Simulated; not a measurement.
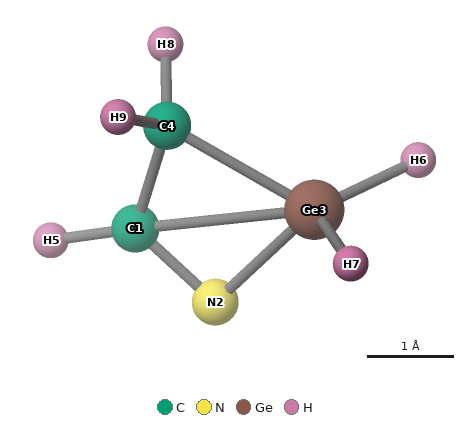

The input geometry (ball-and-stick view, seen at a tilt; atoms are numbered from 1 in the order of the input). Sticks mark near contacts. Bond lengths as drawn: C–C 1.51 Å, C–Ge 1.98 to 2.30 Å, C–H 1.09 to 1.10 Å, C–N 1.28 Å, Ge–H 1.54 Å and Ge–N 1.91 Å.

# C₂H₅GeN (charge +1): geometry relaxation

C₂H₅GeN, charge +1, multiplicity 2, computed with B3LYP/def2-SVP, UKS.

The geometry comes from this level: PBE0-D4/def2-TZVP. Figures and captions count atoms from 1; the log counts them from 0 in places.

Output
```
The last accepted step is kept in runs//last_step.txt (removed where the run ends without a failure and the disk answers)
Functional definition: B3LYP
  name "B3LYP"
  parameter a0 = 0.2
  parameter ax = 0.72
  parameter ac = 0.81
  exchange = (1 - a0 - ax)*slater_x + ax*b88_x + a0*exact_x
  correlation = (1 - ac)*vwn_rpa_c + ac*lyp_c
1104 factors; integrals over basis functions are off by at most 3.2e-4 eV
mean field evaluation 1: about -60122.9480 eV, gradient 5.9e1 eV
mean field evaluation 2: about -59972.1871 eV, gradient 1.4e2 eV
mean field evaluation 4: about -60136.8714 eV, gradient 4.0e1 eV
mean field evaluation 8: about -60144.6167 eV, gradient 4.8e-1 eV
mean field evaluation 16: about -60144.6421 eV, gradient 5.3e-3 eV
mean field -60144.64213723 eV, -2210.2748310405 hartree, gradient 4.2e-5 eV, S^2 0.758128; 0 other end points of the search recorded, 0 dependent functions left out
the calculation of the forces begins
reference -60144.64236436 eV, -2210.2748393874 hartree; 28, 27 occupied and 71, 72 virtual orbitals, 1104 factors
relax step   1: F+E_penalty+E_count = -60144.64213723 eV  Δ(F+E_penalty+E_count) = +0.000e0 eV  max|allowed force component| = 3.639e0 eV/Å  Δτ_max = 0.0000 Å  (37 SCF iters, accepted)
these checks for a lower state are left out or cut short: starts, cluster_reference, orbital_swaps, neighbouring_geometries, increment
1104 factors; integrals over basis functions are off by at most 3.3e-4 eV
mean field -60145.24447340 eV, -2210.2969664864 hartree, gradient 2.5e-5 eV, S^2 0.757647; 0 other end points of the search recorded, 0 dependent functions left out
the calculation of the forces begins
reference -60145.24470377 eV, -2210.2969749526 hartree; 28, 27 occupied and 71, 72 virtual orbitals, 1104 factors
relax step   2: F+E_penalty+E_count = -60145.24447340 eV  Δ(F+E_penalty+E_count) = -6.023e-1 eV  max|allowed force component| = 1.116e0 eV/Å  Δτ_max = 0.1491 Å  (36 SCF iters, accepted)
these checks for a lower state are left out or cut short: starts, cluster_reference, orbital_swaps, neighbouring_geometries, increment
1104 factors; integrals over basis functions are off by at most 3.3e-4 eV
mean field evaluation 32: about -60145.2453 eV, gradient 3.2e0 eV
mean field -60145.30005222 eV, -2210.2990089704 hartree, gradient 2.3e-5 eV, S^2 0.757591; 0 other end points of the search recorded, 0 dependent functions left out
the calculation of the forces begins
reference -60145.30028455 eV, -2210.2990175086 hartree; 28, 27 occupied and 71, 72 virtual orbitals, 1104 factors
relax step   3: F+E_penalty+E_count = -60145.30005222 eV  Δ(F+E_penalty+E_count) = -5.558e-2 eV  max|allowed force component| = 2.766e-1 eV/Å  Δτ_max = 0.0496 Å  (36 SCF iters, accepted)
these checks for a lower state are left out or cut short: starts, cluster_reference, orbital_swaps, neighbouring_geometries, increment
1104 factors; integrals over basis functions are off by at most 3.3e-4 eV
mean field -60145.30229656 eV, -2210.2990914484 hartree, gradient 1.4e-5 eV, S^2 0.757650; 0 other end points of the search recorded, 0 dependent functions left out
the calculation of the forces begins
reference -60145.30252863 eV, -2210.2990999769 hartree; 28, 27 occupied and 71, 72 virtual orbitals, 1104 factors
relax step   4: F+E_penalty+E_count = -60145.30229656 eV  Δ(F+E_penalty+E_count) = -2.244e-3 eV  max|allowed force component| = 1.087e-1 eV/Å  Δτ_max = 0.0054 Å  (32 SCF iters, accepted)
these checks for a lower state are left out or cut short: starts, cluster_reference, orbital_swaps, neighbouring_geometries, increment
1104 factors; integrals over basis functions are off by at most 3.3e-4 eV
mean field -60145.30277423 eV, -2210.2991090025 hartree, gradient 1.5e-5 eV, S^2 0.757652; 0 other end points of the search recorded, 0 dependent functions left out
the calculation of the forces begins
reference -60145.30300618 eV, -2210.2991175264 hartree; 28, 27 occupied and 71, 72 virtual orbitals, 1104 factors
relax step   5: F+E_penalty+E_count = -60145.30277423 eV  Δ(F+E_penalty+E_count) = -4.777e-4 eV  max|allowed force component| = 5.736e-2 eV/Å  Δτ_max = 0.0047 Å  (31 SCF iters, accepted)
these checks for a lower state are left out or cut short: starts, cluster_reference, orbital_swaps, neighbouring_geometries, increment
1104 factors; integrals over basis functions are off by at most 3.3e-4 eV
mean field -60145.30293743 eV, -2210.2991150000 hartree, gradient 1.0e-5 eV, S^2 0.757631; 0 other end points of the search recorded, 0 dependent functions left out
the calculation of the forces begins
reference -60145.30316934 eV, -2210.2991235225 hartree; 28, 27 occupied and 71, 72 virtual orbitals, 1104 factors
relax step   6: F+E_penalty+E_count = -60145.30293743 eV  Δ(F+E_penalty+E_count) = -1.632e-4 eV  max|allowed force component| = 2.705e-3 eV/Å  Δτ_max = 0.0044 Å  (31 SCF iters, accepted)
1104 factors; integrals over basis functions are off by at most 3.3e-4 eV
mean field evaluation 64: about -60145.1459 eV, gradient 5.1e0 eV
```

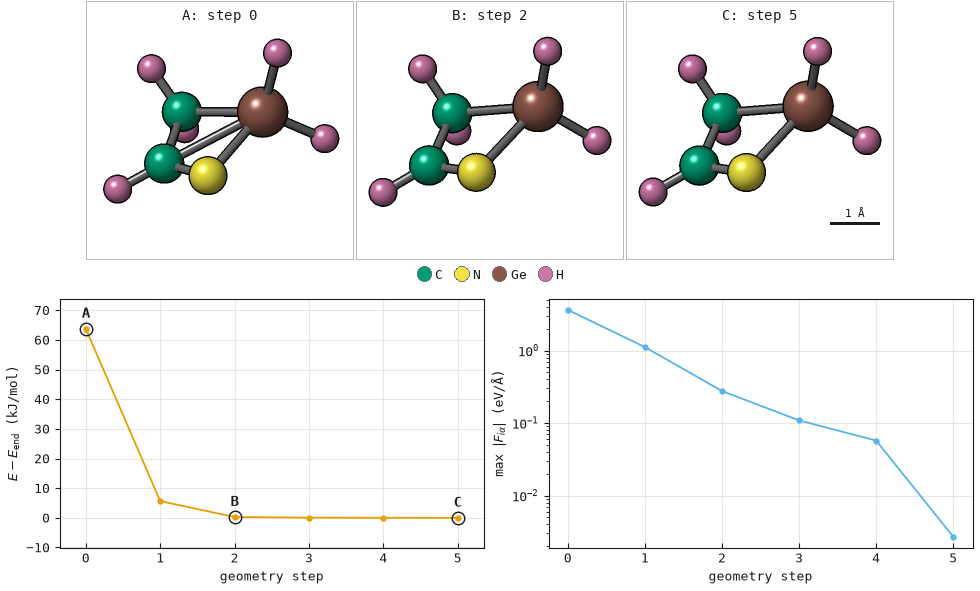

Frames of the relaxation (ball-and-stick view, seen at a tilt) above the curves, on which the letters mark them (the first geometry is step 0 here and step 1 in the log).

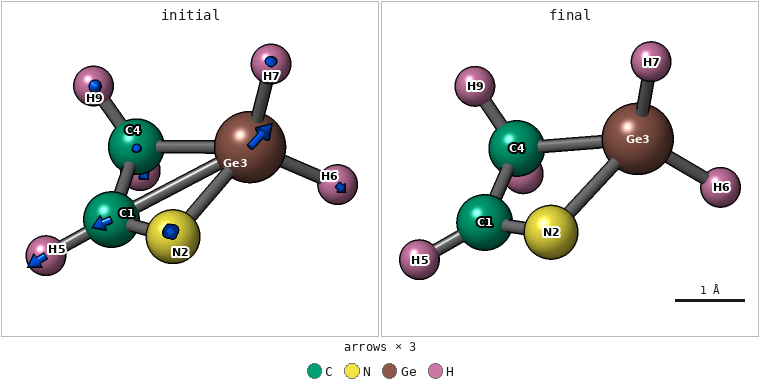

Before (left) and after (right) the relaxation, at one scale (ball-and-stick view, seen at a tilt). The blue arrows give the displacements, magnified 3 times. The atom that moves furthest after the best rigid fit is Ge3 (0.18 Å). By element the largest moves are Ge 0.18 Å, N 0.12 Å, H 0.11 Å, C 0.11 Å. Among the contacts that change: C1–Ge3 2.296 → 2.559 Å, N2–Ge3 1.910 → 2.023 Å, Ge3–C4 1.983 → 2.029 Å, C1–N2 1.278 → 1.262 Å. Among the angles that change: N2–C1–C4 114.8° → 103.7°, C1–C4–Ge3 80.9° → 91.0°, C1–N2–Ge3 89.9° → 99.7°. After 5 geometry steps the energy has fallen by 63.8 kJ/mol. Largest force component: 3.6 eV/Å at the start, 0.0027 eV/Å at the end. (Atoms are counted from 1 in the order of the input.)

```
mean field -60145.30293743 eV, -2210.2991150000 hartree, gradient 1.0e-5 eV, S^2 0.757631; 1 other end points of the search recorded, 0 dependent functions left out
the calculation of the forces begins
reference -60145.30316934 eV, -2210.2991235225 hartree; 28, 27 occupied and 71, 72 virtual orbitals, 1104 factors
Total energy: -60145.30316934 eV, -2210.2991235225 hartree
Atom 0 at    -0.250625    -0.602616    -1.146900 Å, force    -0.000511    -0.001357    -0.002705 eV/Å
Atom 1 at     0.938035    -0.184802    -1.075805 Å, force     0.001492     0.000164    -0.000411 eV/Å
Atom 2 at     0.902491     0.632473     0.774709 Å, force    -0.000310     0.000473     0.001249 eV/Å
Atom 3 at    -0.854230    -0.199065     0.191241 Å, force     0.002114     0.000191     0.000155 eV/Å
Atom 4 at    -0.716916    -1.133035    -1.992547 Å, force    -0.000296     0.000300     0.000084 eV/Å
Atom 5 at     1.067573     2.145678     0.664341 Å, force     0.001523    -0.000684     0.000807 eV/Å
Atom 6 at     1.818123    -0.165108     1.699292 Å, force    -0.000194     0.001849    -0.000765 eV/Å
Atom 7 at    -1.668966     0.533815     0.074332 Å, force    -0.001537    -0.000829     0.000746 eV/Å
Atom 8 at    -1.147084    -1.073739     0.794337 Å, force    -0.002281    -0.000106     0.000840 eV/Å
Dipole moment:    -0.432546    -0.176514    -0.080330 e Å
```

Trajectory as extended XYZ (Å, eV, eV/Å), 6 frames, from step=1 to step=6
```
9
Properties=species:S:1:pos:R:3:forces:R:3 step=1 energy=-60144.64214
C    -0.1868   -0.5497   -1.0751   -0.2357  -1.1628  -2.4227
N     1.0359   -0.1825   -1.1415   -2.1218  -0.5483   0.3131
Ge    0.9039    0.5606    0.6130    0.8590   1.9081   3.6393
C    -0.8854   -0.1971    0.2185    1.4246   0.3868  -0.1714
H    -0.6756   -1.0795   -1.9034   -0.1096  -0.1920  -0.3498
H     1.0565    2.0891    0.6841    0.0028  -0.1094  -0.3858
H     1.7760   -0.1270    1.6767    0.0334  -0.2046  -0.3435
H    -1.7205    0.4974    0.1070   -0.0757   0.4217  -0.3457
H    -1.2156   -1.0577    0.8037    0.2231  -0.4994   0.0666
9
Properties=species:S:1:pos:R:3:forces:R:3 step=2 energy=-60145.24447
C    -0.2400   -0.5809   -1.1059    0.1864  -0.4382  -1.1163
N     0.9572   -0.1711   -1.0592   -0.5314  -0.2078  -0.0775
Ge    0.8853    0.6160    0.7502    0.7004   0.6629   0.9722
C    -0.8628   -0.1942    0.2086   -0.1015  -0.0296   0.0077
H    -0.6869   -1.1124   -1.9688   -0.0374   0.0591   0.1601
H     1.0755    2.1427    0.6329   -0.0732  -0.2749   0.0558
H     1.8300   -0.1811    1.6737   -0.2105   0.1481  -0.1336
H    -1.6935    0.5136    0.0690    0.0025   0.1363   0.0228
H    -1.1765   -1.0789    0.7825    0.0647  -0.0558   0.1089
9
Properties=species:S:1:pos:R:3:forces:R:3 step=3 energy=-60145.30005
C    -0.2596   -0.6044   -1.1450    0.1661  -0.0417  -0.2045
N     0.9302   -0.1859   -1.0723    0.0653  -0.0124  -0.0780
Ge    0.9064    0.6310    0.7685    0.0421   0.0488   0.0791
C    -0.8499   -0.1991    0.1883   -0.2766  -0.0183   0.1559
H    -0.7112   -1.1350   -2.0013   -0.0342   0.0351   0.0998
H     1.0675    2.1471    0.6686   -0.0022  -0.0332  -0.0139
H     1.8175   -0.1629    1.7033   -0.0152   0.0071  -0.0318
H    -1.6669    0.5344    0.0768    0.0350  -0.0164   0.0075
H    -1.1455   -1.0715    0.7960    0.0197   0.0310  -0.0141
9
Properties=species:S:1:pos:R:3:forces:R:3 step=4 energy=-60145.30230
C    -0.2543   -0.6036   -1.1452    0.1087   0.0059  -0.0873
N     0.9353   -0.1843   -1.0729   -0.0281  -0.0232  -0.0239
Ge    0.9054    0.6320    0.7714   -0.0212   0.0055   0.0262
C    -0.8551   -0.2002    0.1896   -0.0648   0.0104   0.0776
H    -0.7102   -1.1326   -1.9978   -0.0327   0.0005   0.0327
H     1.0680    2.1454    0.6641    0.0026   0.0036  -0.0022
H     1.8182   -0.1648    1.6989    0.0045  -0.0022   0.0002
H    -1.6702    0.5340    0.0775    0.0177  -0.0068  -0.0092
H    -1.1487   -1.0722    0.7974    0.0131   0.0063  -0.0140
9
Properties=species:S:1:pos:R:3:forces:R:3 step=5 energy=-60145.30277
C    -0.2524   -0.6013   -1.1470    0.0574  -0.0179  -0.0038
N     0.9374   -0.1849   -1.0741   -0.0337  -0.0026  -0.0081
Ge    0.9040    0.6325    0.7733   -0.0248  -0.0071   0.0074
C    -0.8561   -0.1999    0.1906    0.0165   0.0237   0.0140
H    -0.7129   -1.1336   -1.9942   -0.0223   0.0037  -0.0036
H     1.0685    2.1454    0.6638    0.0020   0.0058  -0.0005
H     1.8183   -0.1649    1.6987    0.0044  -0.0020   0.0036
H    -1.6702    0.5340    0.0766   -0.0014   0.0010  -0.0037
H    -1.1482   -1.0737    0.7953    0.0019  -0.0045  -0.0054
9
Properties=species:S:1:pos:R:3:forces:R:3 step=6 energy=-60145.30294
C    -0.2506   -0.6026   -1.1469   -0.0005  -0.0014  -0.0027
N     0.9380   -0.1848   -1.0758    0.0015   0.0002  -0.0004
Ge    0.9025    0.6325    0.7747   -0.0003   0.0005   0.0012
C    -0.8542   -0.1991    0.1912    0.0021   0.0002   0.0002
H    -0.7169   -1.1330   -1.9925   -0.0003   0.0003   0.0001
H     1.0676    2.1457    0.6643    0.0015  -0.0007   0.0008
H     1.8181   -0.1651    1.6993   -0.0002   0.0018  -0.0008
H    -1.6690    0.5338    0.0743   -0.0015  -0.0008   0.0007
H    -1.1471   -1.0737    0.7943   -0.0023  -0.0001   0.0008
```

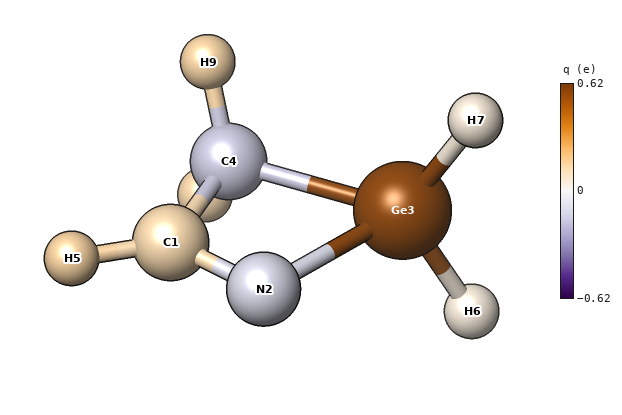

Mulliken charges, as the colour of each atom (ball-and-stick view, seen at a tilt; atoms are numbered from 1 in the order of the input). By element: C −0.16 to +0.13, N −0.10, Ge +0.59 and H +0.05 to +0.15 e.

This output came from the following input.

Input file
```yaml
crystal:
  periodic: [false, false, false]
  atoms:
    - {symbol: C, position_ang: [-0.186800, -0.549700, -1.075100]}
    - {symbol: N, position_ang: [1.035900, -0.182500, -1.141500]}
    - {symbol: Ge, position_ang: [0.903900, 0.560600, 0.613000]}
    - {symbol: C, position_ang: [-0.885400, -0.197100, 0.218500]}
    - {symbol: H, position_ang: [-0.675600, -1.079500, -1.903400]}
    - {symbol: H, position_ang: [1.056500, 2.089100, 0.684100]}
    - {symbol: H, position_ang: [1.776000, -0.127000, 1.676700]}
    - {symbol: H, position_ang: [-1.720500, 0.497400, 0.107000]}
    - {symbol: H, position_ang: [-1.215600, -1.057700, 0.803700]}
basis:
  gaussian:
    orbitals: def2-SVP
total_charge: 1
relax: {}
hamiltonian:
  xc: {name: B3LYP}
magnetization:
  spin_polarized: true
  initial_magnetization: 1
```

Launch command:
```bash
dft run run.yaml --threads 1 --pin off --max-ram 3480MiB --events-out events.jsonl --progress --plain --runs-dir runs
```

Summary

| quantity | value |
| --- | --- |
| outcome | converged |
| total energy | −2210.299124 hartree |
| basis functions | 99 |
| largest force | 0.003 eV/Å |
| ⟨S²⟩ | 0.758 |
| SCF solution under orbital rotations | stable |
| hardware | 1 thread of Arm Neoverse V1, 24 GiB of memory available, shared host |
| wall time | 53 s |
| peak memory | 0.3 GiB |
